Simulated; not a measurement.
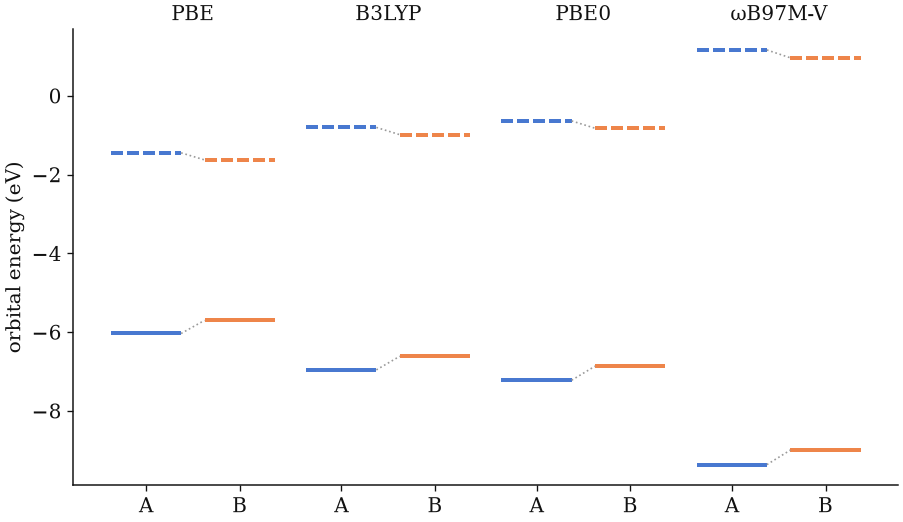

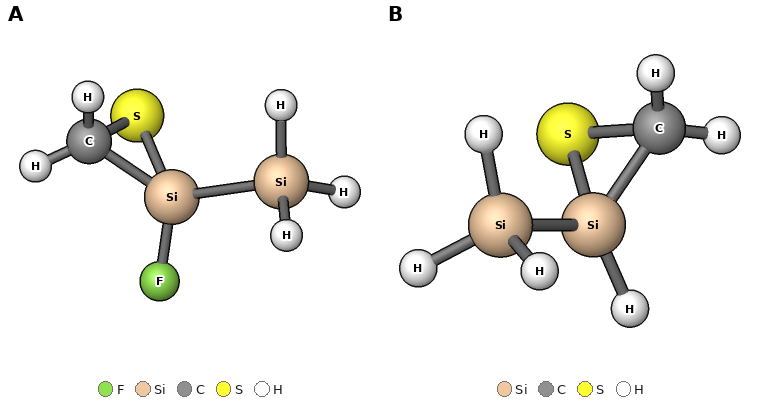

One change: A, CH₅FSSi₂ (SMILES F[Si@]1([SiH3])CS1), becomes B, CH₆SSi₂ (SMILES [SiH3][Si@@H]1CS1). F on Si is replaced by H. HOMO (solid) and LUMO (dashed) computed in def2-TZVPP at PBE0-D4/def2-TZVP geometries, both minima by their frequencies, gas phase. Empty levels above zero depend strongly on the basis.

Q: What does the change do to HOMO and LUMO?

A: PBE: the HOMO rises by 0.33 eV, the LUMO falls by 0.18 eV, and the separation goes from 4.59 to 4.08 eV. B3LYP: the HOMO rises by 0.35 eV, the LUMO falls by 0.18 eV, and the separation goes from 6.16 to 5.63 eV. PBE0: the HOMO rises by 0.36 eV, the LUMO falls by 0.19 eV, and the separation goes from 6.58 to 6.04 eV. ωB97M-V: the HOMO rises by 0.37 eV, the LUMO falls by 0.20 eV, and the separation goes from 10.53 to 9.96 eV.

Q: Do the functionals agree on the effect?

A: They agree on the direction for both levels; the HOMO shift lies between 0.33 and 0.37 eV and the LUMO shift between −0.20 and −0.18 eV, while the separations themselves differ by up to 5.9 eV between functionals.
